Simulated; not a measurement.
# A defect in a wire: (3,3) C nanotube, B in place of one C, part 3 of 4

Aim: how much does this defect scatter, and at which energies?

DFT PBE, plane waves, PAW; relaxation of a wire's period (the session's first sound run).

So far. Step 2 (Relaxation of atoms and period): The cell's length comes to 2.466 Å with spin left out. Step 3 (The wire at its relaxed period): At the computed energy nearest the Fermi level there are 2 channels a spin, and the thermal average gives 1.99 G₀.

## (4) Relaxation of the scattering region

This step: DFT PBE, plane waves, PAW; relaxation of a junction in a wire, ends held.

System of this step: (3,3) C nanotube, B in place of one C. The cell holds 108 atoms: 107 C and 1 B. Its edges and angles: a = 10.868 Å, b = 10.806 Å, c = 22.198 Å, α = 90.0°, β = 90.0°, γ = 90.0°. Regions: held atoms, 72 atoms (72 C); free atoms, 36 atoms (35 C and 1 B). Vacuum lies along a and b. The structure's axis is c.

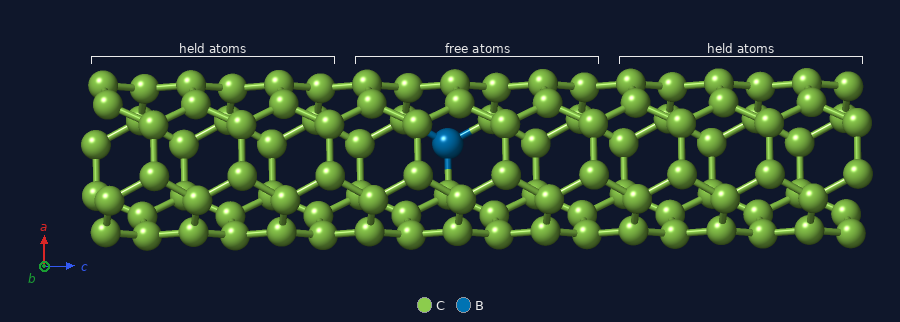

The cell of this step (carbon green, boron blue).

36 atoms at the defect are free to relax, while 72 stay where the perfect wire has them, so that the ends still repeat as a lead. The cutoff is set under the files' recommended one to save time.

File input.yaml:

```yaml
crystal:
  lattice:
    - [10.868, 0.0, 0.0]
    - [0.0, 10.806, 0.0]
    - [0.0, 0.0, 22.1983375192]
  atoms:
    - { symbol: C, position: [0.648270333, 0.625321483, 0.0] }
    - { symbol: C, position: [0.693514289, 0.500080905, 0.0] }
    - { symbol: C, position: [0.306485711, 0.499919095, 0.055555556] }
    - { symbol: C, position: [0.351729667, 0.374678517, 0.055555556] }
    - { symbol: C, position: [0.466301137, 0.6917572, 0.055555556] }
    - { symbol: C, position: [0.596808716, 0.66874403, 0.055555556] }
    - { symbol: C, position: [0.596793625, 0.331410626, 0.055555556] }
    - { symbol: C, position: [0.68187081, 0.433551851, 0.055555556] }
    - { symbol: C, position: [0.31812919, 0.566448149, 0.0] }
    - { symbol: C, position: [0.403206375, 0.668589374, 0.0] }
    - { symbol: C, position: [0.403191284, 0.33125597, 0.0] }
    - { symbol: C, position: [0.533698863, 0.3082428, 0.0] }
    - { symbol: C, position: [0.648270333, 0.625321483, 0.111111111] }
    - { symbol: C, position: [0.693514289, 0.500080905, 0.111111111] }
    - { symbol: C, position: [0.306485711, 0.499919095, 0.166666667] }
    - { symbol: C, position: [0.351729667, 0.374678517, 0.166666667] }
    - { symbol: C, position: [0.466301137, 0.6917572, 0.166666667] }
    - { symbol: C, position: [0.596808716, 0.66874403, 0.166666667] }
    - { symbol: C, position: [0.596793625, 0.331410626, 0.166666667] }
    - { symbol: C, position: [0.68187081, 0.433551851, 0.166666667] }
    - { symbol: C, position: [0.31812919, 0.566448149, 0.111111111] }
    - { symbol: C, position: [0.403206375, 0.668589374, 0.111111111] }
    - { symbol: C, position: [0.403191284, 0.33125597, 0.111111111] }
    - { symbol: C, position: [0.533698863, 0.3082428, 0.111111111] }
    - { symbol: C, position: [0.648270333, 0.625321483, 0.222222222] }
    - { symbol: C, position: [0.693514289, 0.500080905, 0.222222222] }
    - { symbol: C, position: [0.306485711, 0.499919095, 0.277777778] }
    - { symbol: C, position: [0.351729667, 0.374678517, 0.277777778] }
    - { symbol: C, position: [0.466301137, 0.6917572, 0.277777778] }
    - { symbol: C, position: [0.596808716, 0.66874403, 0.277777778] }
[... 72 atom lines left out ...]
    - { symbol: C, position: [0.596793625, 0.331410626, 0.944444444] }
    - { symbol: C, position: [0.68187081, 0.433551851, 0.944444444] }
    - { symbol: C, position: [0.31812919, 0.566448149, 0.888888889] }
    - { symbol: C, position: [0.403206375, 0.668589374, 0.888888889] }
    - { symbol: C, position: [0.403191284, 0.33125597, 0.888888889] }
    - { symbol: C, position: [0.533698863, 0.3082428, 0.888888889] }
magnetization:
  spin_polarized: true
kpoints:
  mp_grid: { grid: [1, 1, 2] }
scf:
  occupations: { method: fermi_dirac, width: 0.1 }
hamiltonian:
  xc: pbe
relax:
  constraints:
    - { sites: [0, 1, 2, 3, 4, 5, 6, 7, 8, 9, 10, 11, 12, 13, 14, 15, 16, 17, 18, 19, 20, 21, 22, 23, 24, 25, 26, 27, 28, 29, 30, 31, 32, 33, 34, 35, 72, 73, 74, 75, 76, 77, 78, 79, 80, 81, 82, 83, 84, 85, 86, 87, 88, 89, 90, 91, 92, 93, 94, 95, 96, 97, 98, 99, 100, 101, 102, 103, 104, 105, 106, 107] }
  f_tol: 0.06
  max_steps: 35
basis:
  ecutwfc: "350 eV"
```

Started as:

```bash
$ dft run input.yaml --threads 4 --pin off --max-ram 16384MiB --backend cpu --events-out ev --progress --plain --runs-dir out
```

Numbers of over 12 decimals in the logs are rounded to 6 here.

Log:

```text
[...]
Warning: crystal.symmetry: narrowed to the stabiliser of the relax constraints — unitary ops 2 → 1; lowered at sites 26, 27, 28, 29, 30, 31, 62, 63, 64, 65, 66, 67 (the operations that carried what is held of a site onto what its image site leaves free; the constrained walk keeps no symmetry that its constraints do not admit)
[...]
Crystal: 108 atoms, lattice volume = 2606.964 Å³
Basis set: ecut = 350 eV, 38787 PW (Γ), exchange–correlation on 144×144×288 points (8 copies of the dense FFT grid, shifted against one another)
Bands: 324, of which v1, the nominal top of the filled ones, is band 216 counted from 1 (215 counted from 0)
Symmetry: 1 space group operations
k-points: 2
[...]
Starting moments: Σ|m| = 0.3 μB on 1 of 108 sites
[...]
SCF iter   1: F=—  HF=-27008.523975 eV  |F-HF|=—  |Δ(HF+E_count)|=         —  Δρ=3.82e-2 (↑3.80e-2 ↓3.82e-2)  dr2=1.51e2  dr2_m=1.16e-2  M=0.011 μB ∫|m|=0.074 μB  β_m=0.30  ethr=3.10e-3  ⟨swp⟩=7.0  Hψ=6454  notcnv=0  defer=240
[...]
spin=Collinear: LDOS preconditioning applied to the charge; magnetization (m = ρ↑ − ρ↓) channel mixes plain (no charge-response kernel on spin).
SCF iter   2: F=—  HF=-26969.367232 eV  |F-HF|=—  |Δ(HF+E_count)|=    3.92e1  Δρ=2.33e-2 (↑2.31e-2 ↓2.33e-2)  dr2=5.04e1  dr2_m=6.19e-3  M=0.008 μB ∫|m|=0.060 μB  β_m=0.30  ethr=3.10e-3  ⟨swp⟩=3.0  Hψ=2574  notcnv=0  defer=302
[...]
SCF iter   7: F=—  HF=-26951.929866 eV  |F-HF|=—  |Δ(HF+E_count)|=   3.00e-4  Δρ=1.38e-4 (↑1.38e-4 ↓1.30e-4)  dr2=4.84e-4  dr2_m=3.33e-4  M=0.002 μB ∫|m|=0.022 μB  β_m=0.30  ethr=5.07e-7  ⟨swp⟩=2.0  Hψ=1741  notcnv=0  defer=302
[...]
spin-set hold released at iteration 7 (site moments contracting): the magnetisation degrees of freedom join the quasi-Newton model from the next iteration; the mixer history was flushed
SCF iter   8: F=—  HF=-26951.930053 eV  |F-HF|=—  |Δ(HF+E_count)|=   1.87e-4  Δρ=9.94e-5 (↑9.94e-5 ↓9.59e-5)  dr2=9.47e-5  dr2_m=1.93e-4  M=0.001 μB ∫|m|=0.018 μB  β_m=0.52  ethr=1.12e-7  ⟨swp⟩=2.0  Hψ=1545  notcnv=0  defer=302
[...]
SCF iter  11: F=-26951.930447 eV  HF=-26951.930447 eV  |F-HF|=1.40e-7  |Δ(HF+E_count)|=   3.54e-6  Δρ=2.86e-6 (↑2.69e-6 ↓2.86e-6)  dr2=9.34e-8  dr2_m=1.71e-7  M=-0.000 μB ∫|m|=0.004 μB  ethr=7.65e-11  ⟨swp⟩=3.0  Hψ=2692  notcnv=0
WARN: the starting moments were not kept: the SCF closed with an absolute magnetisation of 3.7e-3 μB, where they sum to 0.3 μB in size (1 site). That is at most 0.1 of that sum. Measured as dr2_m measures the in/out step, that magnetisation stands 1.9e-7 eV from none, at or under the dr2_threshold of 9.0e-5 eV: it is no larger than a step whose dr2_m would equal this threshold. The system may hold no moment; this SCF [...]
SCF 1 converged in 11 iterations: F = -26951.930447 eV  dr2 = 9.34e-8
[...]
relax step   1: F+E_penalty+E_count = -26951.93044744 eV  Δ(F+E_penalty+E_count) = +0.000e0 eV  max|allowed force component| = 3.443e0 eV/Å  Δτ_max = 0.0000 Å  (11 SCF iters, dr2 threshold 9.00e-5 eV, accepted)
[...]
Starting moments: Σ|m| = 0.3 μB on 1 of 108 sites; this step starts from the density that it was given
[...]
SCF iter   6: F=-26952.341032 eV  HF=-26952.341031 eV  |F-HF|=1.40e-6  |Δ(HF+E_count)|=   1.37e-5  Δρ=3.92e-6 (↑3.92e-6 ↓3.39e-6)  dr2=6.27e-7  dr2_m=1.28e-7  M=-0.000 μB ∫|m|=0.003 μB  ethr=1.85e-9  ⟨swp⟩=1.0  Hψ=3890  notcnv=0
the starting moments were not kept: the SCF closed with an absolute magnetisation of 2.6e-3 μB, where they sum to 0.3 μB in size (1 site). That is at most 0.1 of that sum. Measured as dr2_m measures the in/out step, that magnetisation stands 1.0e-7 eV from none, at or under the dr2_threshold of 1.0e-4 eV: it is no larger than a step whose dr2_m would equal this threshold.
SCF 2 converged in 6 iterations: F = -26952.341032 eV  dr2 = 6.27e-7
[...]
relax step   2: F+E_penalty+E_count = -26952.34103193 eV  Δ(F+E_penalty+E_count) = -4.106e-1 eV  max|allowed force component| = 1.575e0 eV/Å  Δτ_max = 0.0981 Å  (6 SCF iters, dr2 threshold 1.00e-4 eV, accepted)
SCF iter   1: F=—  HF=-26952.323661 eV  |F-HF|=—  |Δ(HF+E_count)|=         —  Δρ=1.74e-3 (↑1.73e-3 ↓1.74e-3)  dr2=2.97e-1  dr2_m=3.22e-5  M=-0.000 μB ∫|m|=0.007 μB  β_m=0.30  ethr=6.46e-4  ⟨swp⟩=5.5  Hψ=3243  notcnv=0  defer=302
[...]
SCF iter   5: F=-26952.225185 eV  HF=-26952.225184 eV  |F-HF|=1.18e-6  |Δ(HF+E_count)|=   3.25e-5  Δρ=1.11e-5 (↑1.10e-5 ↓1.11e-5)  dr2=7.82e-6  dr2_m=1.72e-7  M=-0.000 μB ∫|m|=0.002 μB  ethr=2.32e-8  ⟨swp⟩=2.0  Hψ=3796  notcnv=0
[...]
SCF 3 converged in 5 iterations: F = -26952.225185 eV  dr2 = 7.82e-6
[...]
relax step   3: F+E_penalty+E_count = -26952.22518521 eV  Δ(F+E_penalty+E_count) = +1.158e-1 eV  max|allowed force component| = 2.008e0 eV/Å  Δτ_max = 0.0955 Å  (5 SCF iters, dr2 threshold 1.00e-4 eV, rejected (line search))
[...]
relax step   4: F+E_penalty+E_count = -26952.42229722 eV  Δ(F+E_penalty+E_count) = -8.127e-2 eV  max|allowed force component| = 1.340e-1 eV/Å  Δτ_max = 0.0468 Å  (8 SCF iters, accepted)
SCF iter   1: F=—  HF=-26952.429589 eV  |F-HF|=—  |Δ(HF+E_count)|=         —  Δρ=4.72e-4 (↑4.68e-4 ↓4.72e-4)  dr2=1.60e-2  dr2_m=2.38e-6  M=-0.000 μB ∫|m|=0.002 μB  β_m=0.30  ethr=5.75e-5  ⟨swp⟩=4.0  Hψ=2652  notcnv=0  defer=298
[...]
SCF iter   8: F=-26952.425601 eV  HF=-26952.425601 eV  |F-HF|=4.80e-10  |Δ(HF+E_count)|=   6.80e-9  Δρ=1.48e-7 (↑1.19e-7 ↓1.48e-7)  dr2=5.10e-10  dr2_m=3.05e-10  M=-0.000 μB ∫|m|=0.000 μB  ethr=1.00e-12  ⟨swp⟩=1.0  Hψ=3163  notcnv=0
[...]
SCF 5 converged in 8 iterations: F = -26952.425601 eV  dr2 = 5.10e-10
[...]
relax step   5: F+E_penalty+E_count = -26952.42560063 eV  Δ(F+E_penalty+E_count) = -3.303e-3 eV  max|allowed force component| = 3.272e-2 eV/Å  Δτ_max = 0.0178 Å  (8 SCF iters, accepted)
SCF converged after 8 iterations
Magnetization: -0.0000 μB (215.5000 up, 215.5000 down)
Absolute magnetization: 0.0002 μB (∫|ρ↑−ρ↓|, with the PAW one-centre terms)
[...]
Per-site moments (μB) at R_I (Å): [(6.880063892776557e-7, 0.591165), (-6.990967691870114e-7, 0.591147), (-7.347465436927728e-7, 0.591147), (6.383759682859735e-7, 0.591165), (6.818367495049593e-7, 0.591152), (-7.526683517517037e-7, 0.591165), (-7.199208406188536e-7, 0.591152), (6.499324265409373e-7, 0.591147), (6.803276530062465e-7, 0.591147), (-7.431974826637784e-7, 0.591152), (-6.960146083086542e-7, 0.591165), (6.51 [...]
Free energy (F): -26952.425601 eV
[...]
Internal energy: -26952.201550 eV  (E = F + TS)
E sigma→0 (E₀):  -26952.313575 eV
Entropy (-TS):   -0.224050 eV (-2.075 meV/atom)
Fermi energy:    -0.081861 eV
[...]
--- Forces (eV/Å), atoms counted from 1 ---
  atom   1  C     -0.01574744     0.01077280    -0.01257401
  atom   2  C      0.00110079    -0.00967843    -0.00760184
  atom   3  C     -0.00011064    -0.00007097     0.00647663
  atom   4  C      0.01757390     0.01116580     0.02126708
  atom   5  C     -0.02421615    -0.01734519     0.04662673
  atom   6  C      0.01728005    -0.00087220     0.00797904
  atom   7  C     -0.00661282    -0.00244940     0.00140521
  atom   8  C     -0.00243729     0.00935155     0.00773537
  atom   9  C      0.01410683    -0.00721972    -0.01645482
  atom  10  C     -0.00197558     0.00845323    -0.02712960
  atom  11  C     -0.00605055    -0.00825791    -0.02095530
  atom  12  C      0.00640923     0.01065936    -0.01216467
  atom  13  C     -0.00674433     0.02072566    -0.00577667
  atom  14  C      0.00781338    -0.02004217     0.00789912
  atom  15  C     -0.02948099    -0.00431528    -0.10675535
  atom  16  C      0.03136078     0.01928836    -0.02307783
  atom  17  C      0.01116510    -0.01860122    -0.00020186
  atom  18  C     -0.01083679     0.00410165    -0.02470982
  atom  19  C     -0.03499708    -0.03061923    -0.06915473
  atom  20  C      0.00860755     0.01084474    -0.01935830
  atom  21  C     -0.01742581    -0.04417935     0.04470051
  atom  22  C      0.01290960     0.05689771    -0.04174824
  atom  23  C     -0.04139841    -0.00390024     0.00415302
  atom  24  C      0.04665642     0.00949875     0.01848240
  atom  25  C     -0.00084530    -0.02468446     0.01272129
  atom  26  C     -0.01939762     0.00674182    -0.01632516
  atom  27  C     -0.07780207     0.10882325    -0.09420440
  atom  28  C      0.06102244    -0.15862937     0.11616679
  atom  29  C      0.04720523    -0.00220171     0.01931418
  atom  30  C      0.01940187    -0.01395539     0.03468679
  atom  31  C     -0.11271336    -0.06841989    -0.74295261
  atom  32  C      0.02467883     0.00447623    -0.03039784
  atom  33  C      0.02051622    -0.03539909     0.14584768
  atom  34  C     -0.00199568     0.01299447     0.00151403
  atom  35  C      0.06780627     0.02131960    -0.07681010
  atom  36  C      0.02483786     0.10325143    -0.14468169
  atom  37  C      0.00333526    -0.00306217    -0.00870423
  atom  38  C     -0.00719326    -0.00530478     0.03272147
  atom  39  C      0.00457527    -0.00105369    -0.01522863
  atom  40  C      0.00723125    -0.00392564     0.00275878
[...]
atom  97  C     -0.01516742     0.00661406     0.00797406
  atom  98  C     -0.00152379    -0.00597925     0.00764793
  atom  99  C     -0.02229172     0.02132213     0.00180873
  atom 100  C      0.01242437    -0.01765811     0.00222802
  atom 101  C     -0.02234410    -0.00849697     0.00012630
  atom 102  C      0.02841594     0.01482159     0.00349114
  atom 103  C     -0.00840052    -0.02094176     0.00271345
  atom 104  C      0.01149875     0.01287960     0.00154502
  atom 105  C      0.01577080    -0.00664191     0.01428610
  atom 106  C     -0.00230456     0.00664151     0.02846041
  atom 107  C      0.00012285    -0.00819779     0.02018813
  atom 108  C      0.00168103     0.01261565     0.01163284
  max |Σ_I F_I| component: 1.29e-5 eV/Å
--- Relaxed structure (5 steps of the walk, 4 accepted, 0 SCFs on fresh bases) ---
  F+E_penalty+E_count = -26952.42560063 eV   max|allowed force component| = 3.272e-2 eV/Å
  atoms:
    - { symbol: C, position: [0.648270333, 0.625321483, -5.555553914281407e-11] }
    - { symbol: C, position: [0.693514289, 0.500080905, -5.555553914281407e-11] }
    - { symbol: C, position: [0.306485711, 0.499919, 0.055556] }
    - { symbol: C, position: [0.351729667, 0.374679, 0.055556] }
    - { symbol: C, position: [0.466301137, 0.6917572, 0.055556] }
    - { symbol: C, position: [0.596808716, 0.66874403, 0.055556] }
    - { symbol: C, position: [0.596793625, 0.331410626, 0.055556] }
    - { symbol: C, position: [0.68187081, 0.433552, 0.055556] }
    - { symbol: C, position: [0.31812919, 0.566448149, -5.555553914281407e-11] }
    - { symbol: C, position: [0.403206375, 0.668589374, -5.555553914281407e-11] }
    - { symbol: C, position: [0.403191284, 0.331256, -5.555553914281407e-11] }
    - { symbol: C, position: [0.533698863, 0.3082428, -5.555553914281407e-11] }
    - { symbol: C, position: [0.648270333, 0.625321483, 0.111111] }
    - { symbol: C, position: [0.693514289, 0.500080905, 0.111111] }
    - { symbol: C, position: [0.306485711, 0.499919, 0.166667] }
    - { symbol: C, position: [0.351729667, 0.374679, 0.166667] }
    - { symbol: C, position: [0.466301137, 0.6917572, 0.166667] }
    - { symbol: C, position: [0.596808716, 0.66874403, 0.166667] }
    - { symbol: C, position: [0.596793625, 0.331410626, 0.166667] }
    - { symbol: C, position: [0.68187081, 0.433552, 0.166667] }
    - { symbol: C, position: [0.31812919, 0.566448149, 0.111111] }
    - { symbol: C, position: [0.403206375, 0.668589374, 0.111111] }
    - { symbol: C, position: [0.403191284, 0.331256, 0.111111] }
    - { symbol: C, position: [0.533698863, 0.3082428, 0.111111] }
    - { symbol: C, position: [0.648270333, 0.625321483, 0.222222] }
    - { symbol: C, position: [0.693514289, 0.500080905, 0.222222] }
    - { symbol: C, position: [0.306485711, 0.499919, 0.277778] }
    - { symbol: C, position: [0.351729667, 0.374679, 0.277778] }
    - { symbol: C, position: [0.466301137, 0.6917572, 0.277778] }
    - { symbol: C, position: [0.596808716, 0.66874403, 0.277778] }
    - { symbol: C, position: [0.596793625, 0.331410626, 0.277778] }
    - { symbol: C, position: [0.68187081, 0.433552, 0.277778] }
    - { symbol: C, position: [0.31812919, 0.566448149, 0.222222] }
    - { symbol: C, position: [0.403206375, 0.668589374, 0.222222] }
    - { symbol: C, position: [0.403191284, 0.331256, 0.222222] }
    - { symbol: C, position: [0.533698863, 0.3082428, 0.222222] }
    - { symbol: C, position: [0.648161, 0.624587, 0.333287] }
    - { symbol: C, position: [0.693135, 0.499414, 0.333266] }
    - { symbol: C, position: [0.307794, 0.498412, 0.388817] }
    - { symbol: C, position: [0.350326, 0.372408, 0.389140] }
[...]
- { symbol: B, position: [0.533400, 0.294083, 0.444649] }
[...]
- { symbol: C, position: [0.648270333, 0.625321483, 0.888889] }
    - { symbol: C, position: [0.693514289, 0.500080905, 0.888889] }
    - { symbol: C, position: [0.306485711, 0.499919, 0.944444] }
    - { symbol: C, position: [0.351729667, 0.374679, 0.944444] }
    - { symbol: C, position: [0.466301137, 0.6917572, 0.944444] }
    - { symbol: C, position: [0.596808716, 0.66874403, 0.944444] }
    - { symbol: C, position: [0.596793625, 0.331410626, 0.944444] }
    - { symbol: C, position: [0.68187081, 0.433552, 0.944444] }
    - { symbol: C, position: [0.31812919, 0.566448149, 0.888889] }
    - { symbol: C, position: [0.403206375, 0.668589374, 0.888889] }
    - { symbol: C, position: [0.403191284, 0.331256, 0.888889] }
    - { symbol: C, position: [0.533698863, 0.3082428, 0.888889] }
```

It took 5.3 min on 4 threads of Arm Neoverse V2, shared host; peak memory 9.6 GiB; 20 min of CPU time.

The steps of the relaxation:

| step | energy less that of the first step (eV) | largest force component (eV/Å) |
| --- | --- | --- |
| 1 | 0.0000 | 3.4434 |
| 2 | -0.4106 | 1.5748 |
| 3 | -0.2947 | 2.0081 |
| 4 | -0.4919 | 0.1340 |
| 5 | -0.4952 | 0.0327 |

Relaxation step 3 was tried and not accepted.

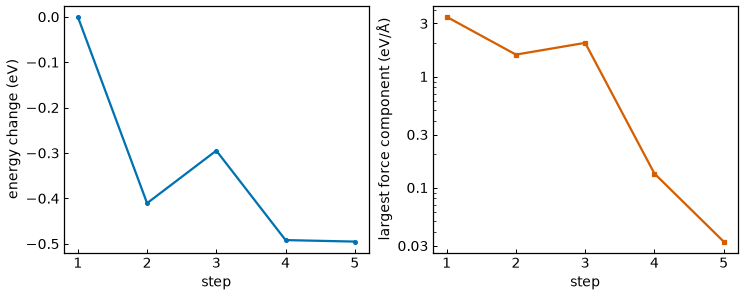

Energy and largest force along the relaxation.

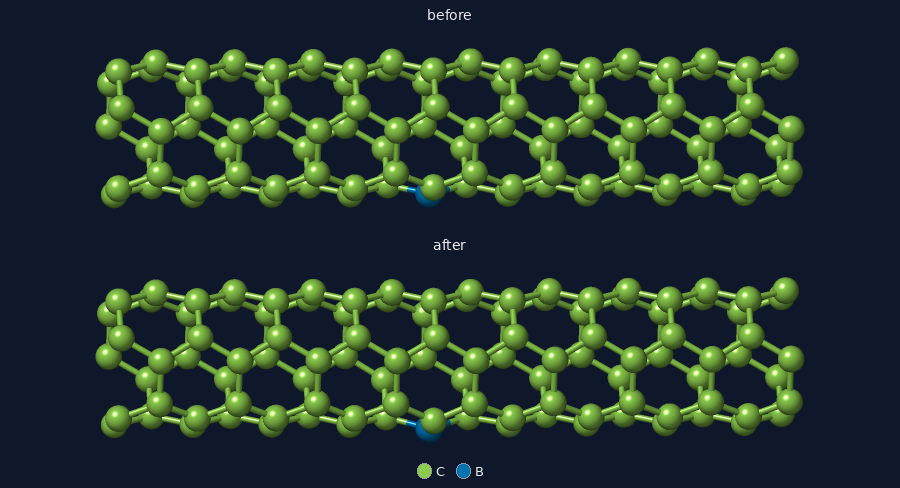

The structure before and after the relaxation, drawn at the same scale.

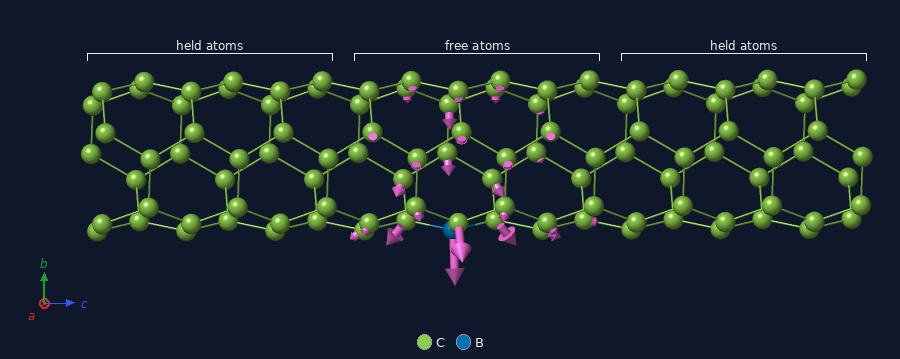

Displacements in the relaxation, exaggerated; the longest in the cell stands for 0.15 Å.

The atoms that moved most (Å):

```
atom      dx      dy      dz  length
 B60  -0.003  -0.153   0.005   0.153
 C59  -0.100  -0.105   0.001   0.145
 C55   0.033  -0.066   0.056   0.092
 C43   0.030  -0.063  -0.047   0.084
 C49  -0.010  -0.056   0.001   0.057
 C50  -0.016  -0.049   0.002   0.052
 C56  -0.021  -0.038   0.021   0.048
 C44  -0.022  -0.036  -0.017   0.045
```

This step gave:

```yaml
energy_at_zero_smearing: -26952.3136 eV
```

The largest force component on a free atom ends at 0.033 eV/Å, under the limit of 0.06. B ends nearest to C at 1.51 Å, C at 1.51 Å and C at 1.54 Å.

[end of part 3 of 4]

[Logs are printed without paths, hosts, clocks, repeated set-up lines and the standing remarks that a program may print on its own settings, such as how far it seeks lower states.]

[Hosts, paths, dates, database ids (printed as entryN), source tags and the programs' standing remarks are cut or masked in the printed files.]
